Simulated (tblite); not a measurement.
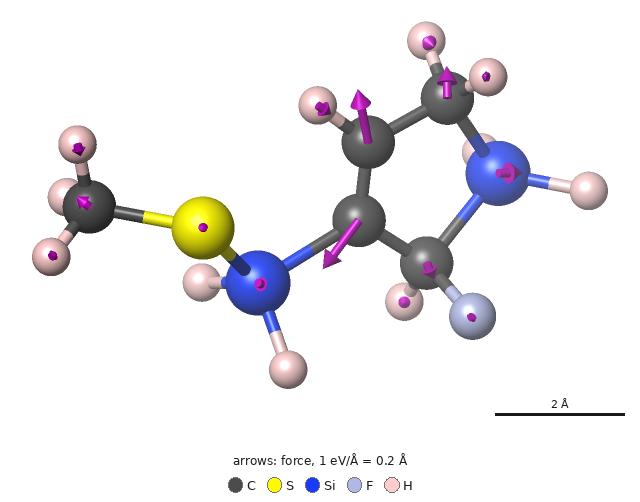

Starting geometry of C$_{5}$H$_{11}$FSSi$_{2}$ with the computed forces as purple arrows. The picture is a ball-and-stick view, seen at a tilt.

Level of theory: tblite 0.8.0, GFN2-xTB geometry optimisation, gas phase. 

Is this structure relaxed? If not, where do the atoms go?

Answer. It isn't relaxed: the largest force vector, on a C atom, is 4.83 eV/Å. The final displacements have little in common with the starting forces (cosine between the two patterns 0.06). The largest move after the best rigid fit is that of the S atom, 1.20 Å. Largest moves by element: S 1.20 Å, H 1.01 Å, F 0.92 Å, Si 0.39 Å, C 0.38 Å. Among the contacts that change: C–Si 1.857 → 1.926 Å, C–Si 1.843 → 1.908 Å, C–C 1.268 → 1.330 Å, C–H 1.137 → 1.081 Å. Among the angles between lasting bonds that change: C–S–Si 113.2° → 98.4°, C–Si–H 104.5° → 113.7°, S–Si–H 114.9° → 107.4°. Among other motions, torsion angles change about S–Si by about 50°, C–S by about 40°, C–Si by about 30°. After 153 geometry steps the energy has fallen by 0.868 eV.

Time and hardware: the GFN2-xTB geometry optimisation behind this (20 atoms in its input) needed 2.9 s of wall time on one thread of Arm Neoverse N1, with a peak memory of 0.18 GiB. The host was shared, so the time is rough.
